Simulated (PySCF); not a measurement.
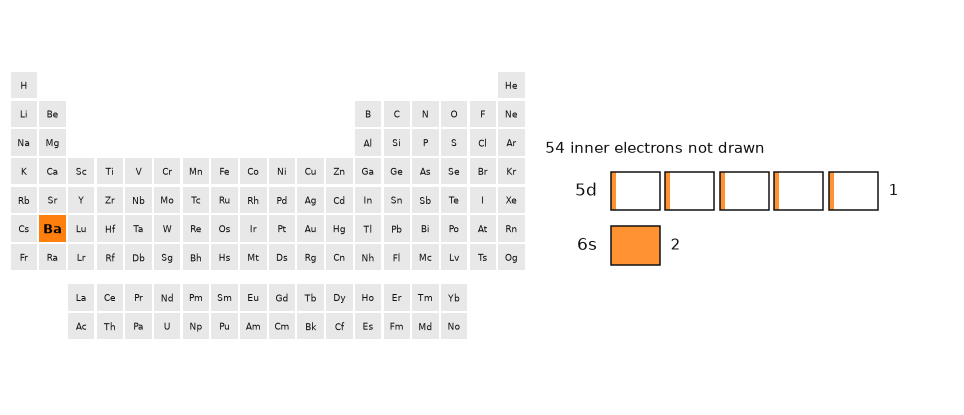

Left, the place of barium in the periodic table; right, the outer shells of the nominal configuration: a box for each of the 2l + 1 orbitals, shaded by the share of the shell that is filled, with the electron count at the right.

Run report: Ba⁻, atomic calculation

Ba⁻, configuration 1s2 2s2 2p6 3s2 3p6 3d10 4s2 4p6 4d10 5s2 5p6 5d1 6s2, multiplicity 2. Computed at this level: unrestricted LDA, aug-cc-pVDZ-X2C, spin-free X2C-1e, Gaussian nucleus (PySCF).

**The input**
```python
from pyscf import gto, scf, dft, mp, cc
import basis_set_exchange as bse
mol = gto.M(atom="Ba 0 0 0", charge=-1, spin=1, symmetry="D2h",
            basis=gto.basis.parse(bse.get_basis("aug-cc-pVDZ-X2C", elements=["Ba"], fmt="nwchem")),
            nucmod="G")
mf = dft.UKS(mol, xc="LDA,VWN").sfx2c1e()
mf.irrep_nelec = {'Ag': (10, 10), 'B1g': (3, 2), 'B2g': (2, 2), 'B3g': (2, 2), 'B1u': (4, 4), 'B2u': (4, 4), 'B3u': (4, 4)}
mf.kernel()
```

The script is an equivalent of what the driver set up; the driver started from orbitals of its own, so the log can be shorter than this script's would be, and it computed the properties (radii, ⟨L²⟩, response) afterwards. It held the occupations shell by shell, which the script's counts by irreducible representation don't always enforce.

**The program's output (extracts)**
```
damping factor = 0
level_shift factor = 0
DIIS = <class 'pyscf.scf.diis.CDIIS'>
diis_start_cycle = 1
diis_space = 10
diis_damp = 0
SCF conv_tol = 1e-09
SCF conv_tol_grad = None
number electrons alpha = 29  beta = 28
XC functionals = LDA,VWN
    P. A. M. Dirac.,  Math. Proc. Cambridge Philos. Soc. 26, 376 (1930)
    F. Bloch.,  Z. Phys. 57, 545 (1929)
    S. H. Vosko, L. Wilk, and M. Nusair.,  Can. J. Phys. 58, 1200 (1980)
cycle= 1 E= -8127.70140017069  delta_E= 0.00229  |g|= 0.046  |ddm|= 1.22
cycle= 2 E= -8127.66634481098  delta_E= 0.0351  |g|= 0.102  |ddm|= 1.69
cycle= 3 E= -8127.70967610398  delta_E= -0.0433  |g|= 0.00637  |ddm|= 1.23
cycle= 4 E= -8127.70984319063  delta_E= -0.000167  |g|= 0.00594  |ddm|= 0.175
cycle= 5 E= -8127.70997840956  delta_E= -0.000135  |g|= 0.00152  |ddm|= 0.0585
cycle= 6 E= -8127.70998696131  delta_E= -8.55e-06  |g|= 0.000241  |ddm|= 0.0198
cycle= 7 E= -8127.70998717735  delta_E= -2.16e-07  |g|= 3.5e-05  |ddm|= 0.00475
cycle= 8 E= -8127.70998718146  delta_E= -4.11e-09  |g|= 1e-05  |ddm|= 0.00047
cycle= 9 E= -8127.70998718184  delta_E= -3.81e-10  |g|= 8.7e-07  |ddm|= 0.000169
converged SCF energy = -8127.70998718184  <S^2> = 0.76503506  2S+1 = 2.014979
```

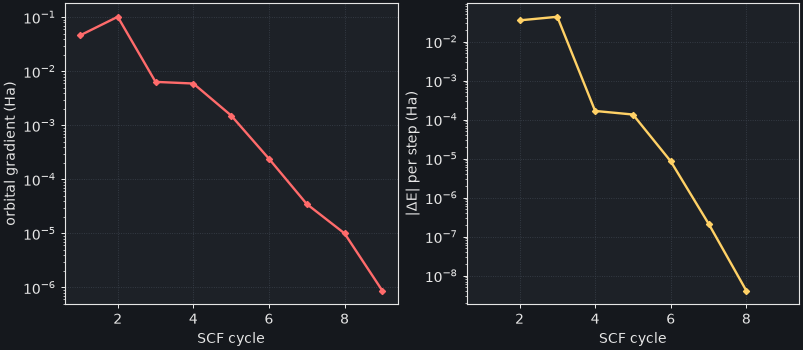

Convergence: orbital gradient and change of the energy from step to step (the smallest changes aren't drawn) against the SCF cycle. The residual comes down, with one marked jump up, by a factor of about 2, at step 2. It goes from 0.046 to 8.7×10⁻⁷ in 9 steps.

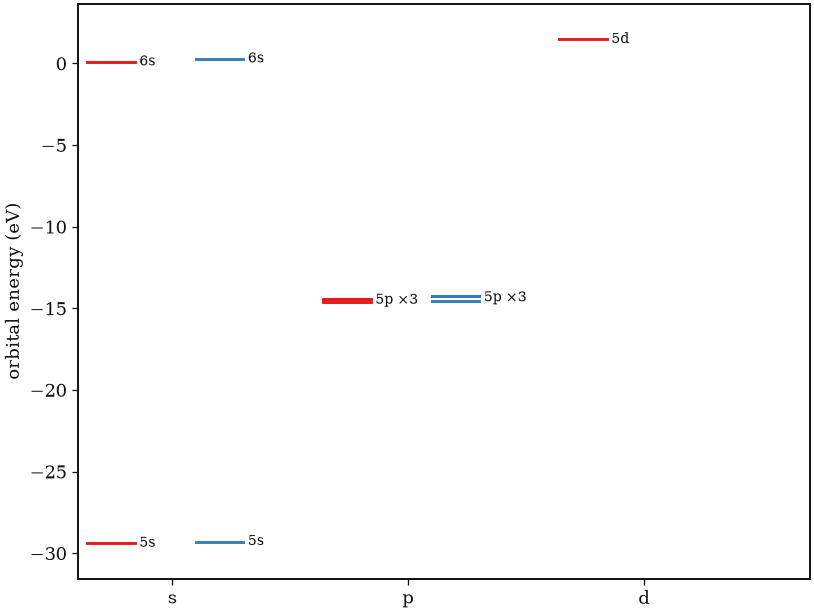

Orbital energies of the mean field, from the top down to −29.4 eV, by angular momentum, α spin at the left of each column and β at the right; ×n counts the orbitals under one label. Empty levels that the record names by l alone aren't drawn. The highest filled orbital is 5d α at 1.49 eV, the lowest empty one p α at 1.35 eV. A filled level above zero isn't a property of the atom (see the remarks).

**Summary**

- outcome: converged; a filled orbital lies above zero
- total energy: −8127.7100 hartree
- ⟨S²⟩: 0.765
- ⟨L²⟩: 6.07
- SCF iterations: 9
- hardware: 1 CPU thread, shared host
- CPU time: 0.97 s (integrals apart)

**Remarks**

The highest filled orbital (5d, 1.49 eV) lies above zero. That is common for anions, where the functional's self-interaction leaves the outer electrons unbound; only the finite basis holds them, so such levels depend on it. The driver held the occupations shell by shell, and empty p levels lie below the filled 5d.
